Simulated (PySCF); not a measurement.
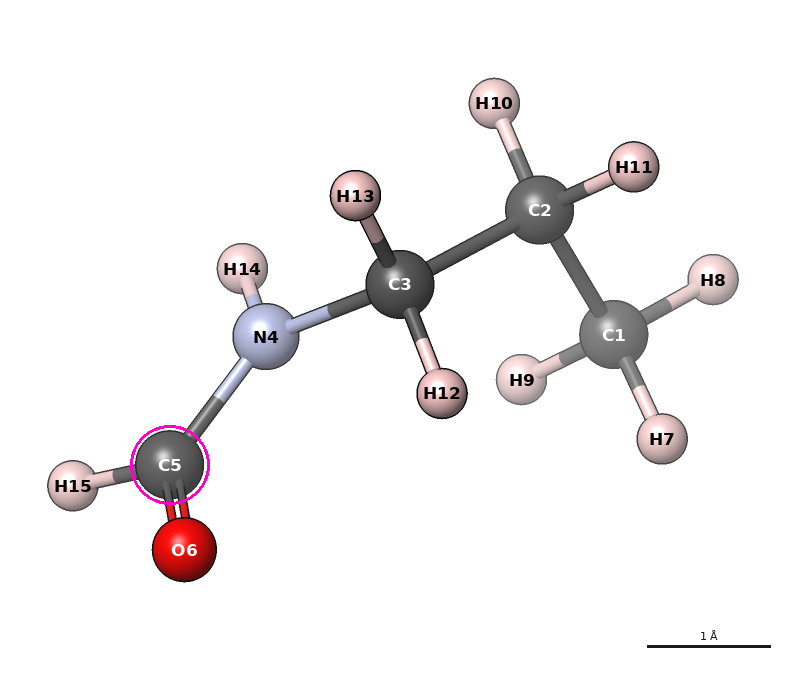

Orthographic view. Depth is shown by fading: the farther an atom, the more it takes the colour of the background. Geometry: an image of a reaction path computed with GFN2-xTB, not a minimum.

Name the neighbours of the circled atom.

The circled atom is C5; it is bonded to N4, O6, H15.

Of N4 and H14, which is nearer the viewer?

N4; the bond to H14 points away from the viewer, so it looks shorter than its 1.01 Å.

What is the shortest path along bonds from the circled atom to H7?

C5–N4–C3–C2–C1–H7, 5 bonds; through space the two are 4.07 Å apart.

Cost: the PBE0/pcSseg-1 NMR shielding run behind this (15 atoms in its input) needed 38 s of wall time on one thread (processor not recorded).
